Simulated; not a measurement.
**Si48NC48 (charge +1): geometry relaxation (part 1 of 3)**

System: Si48NC48 (defect cell, 97 atoms in the cell, total charge +1).
Method: DFT, PBEsol, PAW, plane waves.

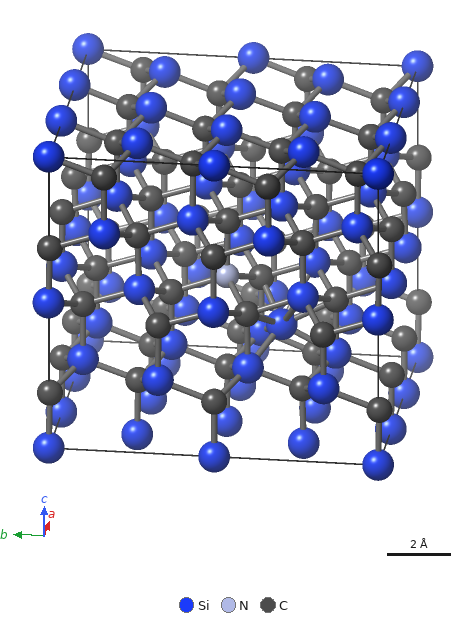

Figure 1. The input geometry (ball-and-stick view of the cell of the calculation, seen at an oblique angle). An atom can appear more than once, as a periodic image.

**The input**
```yaml
crystal:
  lattice:
    - [9.234204, 0.000000, 0.000000]
    - [0.000000, 10.662740, 0.000000]
    - [0.000000, 0.000000, 10.075947]
  atoms:
    - { symbol: Si, position: [0.997788, 0.001288, 0.500500] }
    - { symbol: Si, position: [0.331097, 0.000351, 0.502843] }
    - { symbol: Si, position: [0.167715, 0.249086, 0.501564] }
    - { symbol: Si, position: [0.997697, 0.500760, 0.497719] }
    - { symbol: Si, position: [0.668016, 0.996627, 0.501122] }
    - { symbol: Si, position: [0.496541, 0.252951, 0.499834] }
    - { symbol: Si, position: [0.166620, 0.745762, 0.498585] }
    - { symbol: Si, position: [0.830327, 0.250867, 0.502061] }
    - { symbol: Si, position: [0.667621, 0.500021, 0.496934] }
    - { symbol: Si, position: [0.500071, 0.749063, 0.497198] }
    - { symbol: Si, position: [0.835826, 0.751258, 0.497020] }
    - { symbol: Si, position: [0.001608, 0.166591, 0.253425] }
    - { symbol: Si, position: [0.332510, 0.169648, 0.253010] }
    - { symbol: Si, position: [0.167738, 0.415989, 0.248576] }
    - { symbol: Si, position: [0.003395, 0.669704, 0.252029] }
    - { symbol: Si, position: [0.665770, 0.167696, 0.247332] }
    - { symbol: Si, position: [0.499407, 0.413868, 0.254137] }
    - { symbol: Si, position: [0.332187, 0.667201, 0.253745] }
    - { symbol: Si, position: [0.169367, 0.916997, 0.247713] }
    - { symbol: Si, position: [0.834906, 0.417931, 0.250147] }
    - { symbol: Si, position: [0.664661, 0.666802, 0.247919] }
    - { symbol: Si, position: [0.498185, 0.914501, 0.251045] }
    - { symbol: Si, position: [0.834982, 0.917311, 0.248962] }
    - { symbol: Si, position: [0.167201, 0.084434, 0.750158] }
    - { symbol: Si, position: [0.002592, 0.333087, 0.750611] }
    - { symbol: Si, position: [0.499800, 0.082404, 0.750019] }
    - { symbol: Si, position: [0.334906, 0.331672, 0.747730] }
    - { symbol: Si, position: [0.165919, 0.583746, 0.747407] }
    - { symbol: Si, position: [0.998720, 0.832463, 0.747378] }
    - { symbol: Si, position: [0.833933, 0.083598, 0.751858] }
    - { symbol: Si, position: [0.667998, 0.333987, 0.749525] }
    - { symbol: Si, position: [0.498896, 0.580487, 0.748278] }
    - { symbol: Si, position: [0.334739, 0.834264, 0.752277] }
    - { symbol: Si, position: [0.838092, 0.583761, 0.750434] }
    - { symbol: Si, position: [0.660338, 0.829736, 0.751280] }
    - { symbol: Si, position: [0.001033, 0.000998, 0.000618] }
    - { symbol: Si, position: [0.332757, 0.002175, 0.001205] }
    - { symbol: Si, position: [0.169959, 0.247177, 0.998669] }
    - { symbol: Si, position: [0.998261, 0.498445, 0.000622] }
    - { symbol: Si, position: [0.667875, 0.002056, 0.000178] }
    - { symbol: Si, position: [0.498402, 0.252010, 0.997872] }
    - { symbol: Si, position: [0.331304, 0.500218, 0.999420] }
    - { symbol: Si, position: [0.169740, 0.752521, 0.998862] }
    - { symbol: Si, position: [0.838501, 0.252819, 0.999950] }
    - { symbol: Si, position: [0.667007, 0.498817, 0.998827] }
    - { symbol: Si, position: [0.496188, 0.748849, 0.000531] }
    - { symbol: Si, position: [0.833365, 0.748151, 0.998788] }
    - { symbol: Si, position: [0.332525, 0.333080, 0.341799] }
    - { symbol: N, position: [0.333987, 0.500755, 0.498713] }
    - { symbol: C, position: [0.003990, 0.997539, 0.188841] }
    - { symbol: C, position: [0.335435, 0.999400, 0.186351] }
    - { symbol: C, position: [0.167435, 0.251809, 0.187500] }
    - { symbol: C, position: [0.002225, 0.498713, 0.188145] }
    - { symbol: C, position: [0.665294, 0.000962, 0.188765] }
    - { symbol: C, position: [0.499791, 0.251617, 0.186673] }
    - { symbol: C, position: [0.330371, 0.497133, 0.187448] }
    - { symbol: C, position: [0.162187, 0.748456, 0.189158] }
    - { symbol: C, position: [0.833337, 0.252281, 0.187073] }
    - { symbol: C, position: [0.665251, 0.500365, 0.185749] }
    - { symbol: C, position: [0.499142, 0.748672, 0.186510] }
    - { symbol: C, position: [0.835220, 0.749371, 0.188037] }
    - { symbol: C, position: [0.998703, 0.997243, 0.687420] }
    - { symbol: C, position: [0.331836, 0.999318, 0.688188] }
    - { symbol: C, position: [0.167609, 0.249889, 0.686848] }
    - { symbol: C, position: [0.001497, 0.500059, 0.686127] }
    - { symbol: C, position: [0.665061, 0.003409, 0.686062] }
    - { symbol: C, position: [0.498383, 0.247660, 0.688516] }
    - { symbol: C, position: [0.332150, 0.496939, 0.687081] }
    - { symbol: C, position: [0.163657, 0.751368, 0.685018] }
    - { symbol: C, position: [0.833178, 0.248087, 0.686866] }
    - { symbol: C, position: [0.665731, 0.500088, 0.686882] }
    - { symbol: C, position: [0.500183, 0.749729, 0.687341] }
    - { symbol: C, position: [0.831967, 0.749064, 0.690509] }
    - { symbol: C, position: [0.001566, 0.168274, 0.437906] }
    - { symbol: C, position: [0.331982, 0.168241, 0.436399] }
    - { symbol: C, position: [0.165859, 0.419748, 0.434065] }
    - { symbol: C, position: [0.997735, 0.667868, 0.441973] }
    - { symbol: C, position: [0.668961, 0.167822, 0.438182] }
    - { symbol: C, position: [0.501077, 0.415524, 0.436381] }
    - { symbol: C, position: [0.329987, 0.668591, 0.434340] }
    - { symbol: C, position: [0.170062, 0.916967, 0.436867] }
    - { symbol: C, position: [0.832176, 0.416038, 0.436124] }
    - { symbol: C, position: [0.665094, 0.667235, 0.439928] }
    - { symbol: C, position: [0.498374, 0.915901, 0.438761] }
    - { symbol: C, position: [0.831798, 0.919929, 0.438211] }
    - { symbol: C, position: [0.163402, 0.082095, 0.936279] }
    - { symbol: C, position: [0.997693, 0.335841, 0.938230] }
    - { symbol: C, position: [0.500510, 0.082828, 0.938421] }
    - { symbol: C, position: [0.336288, 0.334424, 0.936411] }
    - { symbol: C, position: [0.169860, 0.582684, 0.939408] }
    - { symbol: C, position: [0.998831, 0.833059, 0.939702] }
    - { symbol: C, position: [0.830731, 0.083764, 0.940788] }
    - { symbol: C, position: [0.668707, 0.332484, 0.938645] }
    - { symbol: C, position: [0.495539, 0.584983, 0.938378] }
    - { symbol: C, position: [0.335576, 0.833051, 0.935667] }
    - { symbol: C, position: [0.832093, 0.582246, 0.935688] }
    - { symbol: C, position: [0.664738, 0.836641, 0.935903] }
  symmetry: { detect: false }
kpoints:
  mp_grid: { grid: [1, 1, 1], shift: [0.25, 0.25, 0.25] }
hamiltonian:
  xc: pbesol
total_charge: 1
scf:
  occupations: { method: fermi_dirac, width: 0.01 }
relax:
  f_tol: 0.03
  max_steps: 80
  escape_saddle: false
  adjacent_minimum: "off"
output:
  forces: true
  eigenvalues: true
  populations: true
  charged_corrections: { epsilon: 9.7 }
  write_density: true
  write_potential: true
  elf: true
  volumetric_format: npy
```

Command:
```bash
dft run in.yaml --threads 4 --pin off --max-ram 61750MiB --runs-dir r --events-out ev --progress --plain --backend cuda --devices 0, --max-vram 37GiB
```

**What the program printed**
```
Pseudopotentials: kind: paw
Functional definition: PBEsol
  exchange = pbesol_x
  correlation = pbesol_c
Crystal: 97 atoms, lattice volume = 992.097 Å³
Basis set: ecut = 420 eV, 19405 PW (Γ), exchange–correlation on 128×144×144 points (8 copies of the dense FFT grid, shifted against one another)
Bands: 291, of which v1, the nominal top of the filled ones, is band 194 counted from 1 (193 counted from 0)
Symmetry: 1 space group operations
k-points: 1
Non-local potential: Si, projectors of the file, l = 0: 2, l = 1: 2, l = 2: 2
Non-local potential: N, projectors of the file, l = 0: 2, l = 1: 2, l = 2: 1
Non-local potential: C, projectors of the file, l = 0: 2, l = 1: 2, l = 2: 1
PAW form: soft (Blöchl's): semilocal exchange-correlation on the pseudo side does not see the compensation charge
PAW frozen core: Si, regenerated for the run's functional, and the local potential with it (the file was generated under x = pbe(κ = 0.804, μ = 0.2195149727645171), c = pbe(β = 0.06672455060314922))
PAW frozen core: N, regenerated for the run's functional, and the local potential with it (the file was generated under x = pbe(κ = 0.804, μ = 0.2195149727645171), c = pbe(β = 0.06672455060314922))
PAW frozen core: C, regenerated for the run's functional, and the local potential with it (the file was generated under x = pbe(κ = 0.804, μ = 0.2195149727645171), c = pbe(β = 0.06672455060314922))
PAW one-centre angular grid: Si, 110 points (default); XC on 64 Gauss nodes
PAW one-centre angular grid: N, 110 points (default); XC on 64 Gauss nodes
PAW one-centre angular grid: C, 110 points (default); XC on 64 Gauss nodes
Initial density: superposition of atomic densities (neutral atoms scaled as one to the charged cell's electrons: chi_scale 0, normalization atom), corrected by the library's trained network
Initial wavefunctions: pseudopotential atomic-orbital guess
Functional: x = pbesol(κ = 0.804, μ = 0.12345679012345678), c = pbesol(β = 0.046)
SCF iter   1: F=—  HF=-42069.085913 eV  |F-HF|=—  |Δ(HF+E_count)|=         —  Δρ=8.15e-3  dr2=7.81e-1  ethr=1.77e-3  ⟨swp⟩=6.0  Hψ=1352  notcnv=0  defer=39
preconditioner: auto → Resta (q_TF=auto, 2.333 Å⁻¹)  ε∞=4.9  [insulator: Δε(μ)=1.427 eV  Ē_g=11.739 eV  σ=0.010 eV  W_gap=1.00  n_scr=218 (ndim 8)  ℏωp=23.2 eV  f_vac=0.000  D(μ)=0.00/eV (n_scr^D=0)  ε∞_Penn≈4.9]
SCF iter   2: F=—  HF=-42068.897429 eV  |F-HF|=—  |Δ(HF+E_count)|=   1.88e-1  Δρ=3.68e-3  dr2=1.66e-1  ethr=2.01e-4  ⟨swp⟩=3.0  Hψ=485  notcnv=0  defer=91
SCF iter   3: F=—  HF=-42068.852581 eV  |F-HF|=—  |Δ(HF+E_count)|=   4.48e-2  Δρ=6.59e-4  dr2=4.63e-3  ethr=4.28e-5  ⟨swp⟩=2.0  Hψ=400  notcnv=0  defer=91
SCF iter   4: F=—  HF=-42068.854811 eV  |F-HF|=—  |Δ(HF+E_count)|=   2.23e-3  Δρ=1.31e-4  dr2=2.01e-4  ethr=1.19e-6  ⟨swp⟩=3.0  Hψ=485  notcnv=0  defer=91
iter 5 did not close the SCF: its close was put off for the readings that it lacked (scf_convergence_deferred on its scf_iter line)
SCF iter   5: F=-42068.854811 eV  HF=-42068.854809 eV  |F-HF|=1.78e-6  |Δ(HF+E_count)|=   2.10e-6  Δρ=3.43e-5  dr2=9.42e-6  ethr=5.19e-8  ⟨swp⟩=2.0  Hψ=394  notcnv=0  defer=91
SCF iter   6: F=-42068.854812 eV  HF=-42068.854812 eV  |F-HF|=4.20e-8  |Δ(HF+E_count)|=   3.33e-6  Δρ=4.98e-6  dr2=2.72e-7  ethr=2.43e-9  ⟨swp⟩=20.0  Hψ=2658  notcnv=0
SCF 1 converged in 6 iterations: F = -42068.854812 eV  dr2 = 2.72e-7
  greatest PAW one-centre occupation: 0.878 electrons in one spin orbital (limit 2), on the N atom at site 48 (counted from 0), in its partial waves of l = 0
relax step   1: F+E_penalty+E_count = -42068.85481201 eV  Δ(F+E_penalty+E_count) = +0.000e0 eV  max|allowed force component| = 9.255e0 eV/Å  Δτ_max = 0.0000 Å  (6 SCF iters, dr2 threshold 2.25e-5 eV, accepted)
Initial density: handed on by an earlier stage of this run
Initial wavefunctions: those handed on with the density
iter 1 solved again at ethr=2.60e-4 eV; its pass at ethr=3.10e-3 eV (dr2=1.01e0 eV) is discarded
SCF iter   1: F=—  HF=-42073.667497 eV  |F-HF|=—  |Δ(HF+E_count)|=         —  Δρ=9.34e-3  dr2=1.01e0  ethr=2.60e-4  ⟨swp⟩=1.0  Hψ=1029  notcnv=0  defer=91
preconditioner: auto → Resta (q_TF=auto, 2.333 Å⁻¹)  ε∞=4.9  [insulator: Δε(μ)=0.754 eV  Ē_g=11.792 eV  σ=0.010 eV  W_gap=1.00  n_scr=218 (ndim 8)  ℏωp=23.2 eV  f_vac=0.000  D(μ)=0.00/eV (n_scr^D=0)  ε∞_Penn≈4.9]
SCF iter   2: F=—  HF=-42073.432289 eV  |F-HF|=—  |Δ(HF+E_count)|=   2.35e-1  Δρ=4.46e-3  dr2=2.12e-1  ethr=2.59e-4  ⟨swp⟩=3.0  Hψ=400  notcnv=0  defer=91
SCF iter   3: F=—  HF=-42073.370630 eV  |F-HF|=—  |Δ(HF+E_count)|=   6.17e-2  Δρ=6.03e-4  dr2=3.50e-3  ethr=5.46e-5  ⟨swp⟩=3.0  Hψ=551  notcnv=0  defer=91
SCF iter   4: F=—  HF=-42073.373876 eV  |F-HF|=—  |Δ(HF+E_count)|=   3.25e-3  Δρ=8.65e-5  dr2=1.15e-4  ethr=9.03e-7  ⟨swp⟩=2.0  Hψ=485  notcnv=0  defer=91
iter 5 did not close the SCF: its close was put off for the readings that it lacked (scf_convergence_deferred on its scf_iter line)
SCF iter   5: F=-42073.373861 eV  HF=-42073.373862 eV  |F-HF|=1.75e-6  |Δ(HF+E_count)|=   1.37e-5  Δρ=1.78e-5  dr2=4.31e-6  ethr=2.95e-8  ⟨swp⟩=2.0  Hψ=296  notcnv=0  defer=91
SCF iter   6: F=-42073.373862 eV  HF=-42073.373862 eV  |F-HF|=7.80e-8  |Δ(HF+E_count)|=   2.59e-7  Δρ=3.64e-6  dr2=1.57e-7  ethr=1.11e-9  ⟨swp⟩=19.0  Hψ=2646  notcnv=0
SCF 2 converged in 6 iterations: F = -42073.373862 eV  dr2 = 1.57e-7
  greatest PAW one-centre occupation: 0.875 electrons in one spin orbital (limit 2), on the N atom at site 48 (counted from 0), in its partial waves of l = 0
relax step   2: F+E_penalty+E_count = -42073.37386215 eV  Δ(F+E_penalty+E_count) = -4.519e0 eV  max|allowed force component| = 4.027e0 eV/Å  Δτ_max = 0.1462 Å  (6 SCF iters, dr2 threshold 1.00e-4 eV, accepted)
SCF iter   1: F=—  HF=-42075.789728 eV  |F-HF|=—  |Δ(HF+E_count)|=         —  Δρ=2.28e-2  dr2=8.69e0  ethr=1.94e-3  ⟨swp⟩=4.0  Hψ=691  notcnv=0  defer=84
preconditioner: auto → Resta (q_TF=auto, 2.333 Å⁻¹)  ε∞=4.9  [insulator: Δε(μ)=0.121 eV  Ē_g=11.811 eV  σ=0.010 eV  W_gap=1.00  n_scr=218 (ndim 8)  ℏωp=23.2 eV  f_vac=0.000  D(μ)=0.94/eV (n_scr^D=0)  ε∞_Penn≈4.9]
relax step   3: F+E_penalty+E_count = -42075.21587418 eV  Δ(F+E_penalty+E_count) = -1.842e0 eV  max|allowed force component| = 2.932e0 eV/Å  Δτ_max = 0.2000 Å  (8 SCF iters, dr2 threshold 1.00e-4 eV, accepted)
preconditioner: auto → Resta (q_TF=auto, 2.333 Å⁻¹)  ε∞=4.8  [insulator: Δε(μ)=0.488 eV  Ē_g=11.849 eV  σ=0.010 eV  W_gap=1.00  n_scr=218 (ndim 8)  ℏωp=23.2 eV  f_vac=0.000  D(μ)=0.00/eV (n_scr^D=0)  ε∞_Penn≈4.8]
relax step   4: F+E_penalty+E_count = -42076.71740240 eV  Δ(F+E_penalty+E_count) = -1.502e0 eV  max|allowed force component| = 2.336e0 eV/Å  Δτ_max = 0.1990 Å  (12 SCF iters, dr2 threshold 1.00e-4 eV, accepted)
preconditioner: auto → Resta (q_TF=auto, 2.333 Å⁻¹)  ε∞=4.8  [insulator: Δε(μ)=0.449 eV  Ē_g=11.861 eV  σ=0.010 eV  W_gap=1.00  n_scr=218 (ndim 8)  ℏωp=23.2 eV  f_vac=0.000  D(μ)=0.00/eV (n_scr^D=0)  ε∞_Penn≈4.8]
relax step   5: F+E_penalty+E_count = -42077.55721545 eV  Δ(F+E_penalty+E_count) = -8.398e-1 eV  max|allowed force component| = 2.683e0 eV/Å  Δτ_max = 0.1984 Å  (13 SCF iters, dr2 threshold 1.00e-4 eV, accepted)
preconditioner: auto → Resta (q_TF=auto, 2.333 Å⁻¹)  ε∞=4.8  [insulator: Δε(μ)=0.494 eV  Ē_g=11.857 eV  σ=0.010 eV  W_gap=1.00  n_scr=218 (ndim 8)  ℏωp=23.2 eV  f_vac=0.000  D(μ)=0.00/eV (n_scr^D=0)  ε∞_Penn≈4.8]
relax step   6: F+E_penalty+E_count = -42078.44533328 eV  Δ(F+E_penalty+E_count) = -8.881e-1 eV  max|allowed force component| = 3.515e0 eV/Å  Δτ_max = 0.1966 Å  (15 SCF iters, dr2 threshold 1.00e-4 eV, accepted)
preconditioner: auto → Resta (q_TF=auto, 2.333 Å⁻¹)  ε∞=4.8  [insulator: Δε(μ)=0.604 eV  Ē_g=11.857 eV  σ=0.010 eV  W_gap=1.00  n_scr=218 (ndim 8)  ℏωp=23.2 eV  f_vac=0.000  D(μ)=0.00/eV (n_scr^D=0)  ε∞_Penn≈4.8]
relax step   7: F+E_penalty+E_count = -42079.47249412 eV  Δ(F+E_penalty+E_count) = -1.027e0 eV  max|allowed force component| = 4.237e0 eV/Å  Δτ_max = 0.1949 Å  (6 SCF iters, dr2 threshold 1.00e-4 eV, accepted)
preconditioner: auto → Resta (q_TF=auto, 2.333 Å⁻¹)  ε∞=4.8  [insulator: Δε(μ)=0.666 eV  Ē_g=11.858 eV  σ=0.010 eV  W_gap=1.00  n_scr=218 (ndim 8)  ℏωp=23.2 eV  f_vac=0.000  D(μ)=0.00/eV (n_scr^D=0)  ε∞_Penn≈4.8]
relax step   8: F+E_penalty+E_count = -42080.27077008 eV  Δ(F+E_penalty+E_count) = -7.983e-1 eV  max|allowed force component| = 3.341e0 eV/Å  Δτ_max = 0.1948 Å  (5 SCF iters, dr2 threshold 1.00e-4 eV, accepted)
preconditioner: auto → Resta (q_TF=auto, 2.333 Å⁻¹)  ε∞=4.8  [insulator: Δε(μ)=1.107 eV  Ē_g=11.881 eV  σ=0.010 eV  W_gap=1.00  n_scr=218 (ndim 8)  ℏωp=23.2 eV  f_vac=0.000  D(μ)=0.00/eV (n_scr^D=0)  ε∞_Penn≈4.8]
relax step   9: F+E_penalty+E_count = -42080.96967113 eV  Δ(F+E_penalty+E_count) = -6.989e-1 eV  max|allowed force component| = 1.975e0 eV/Å  Δτ_max = 0.1951 Å  (5 SCF iters, dr2 threshold 1.00e-4 eV, accepted)
preconditioner: auto → Resta (q_TF=auto, 2.333 Å⁻¹)  ε∞=4.8  [insulator: Δε(μ)=1.393 eV  Ē_g=11.890 eV  σ=0.010 eV  W_gap=1.00  n_scr=218 (ndim 8)  ℏωp=23.2 eV  f_vac=0.000  D(μ)=0.00/eV (n_scr^D=0)  ε∞_Penn≈4.8]
```
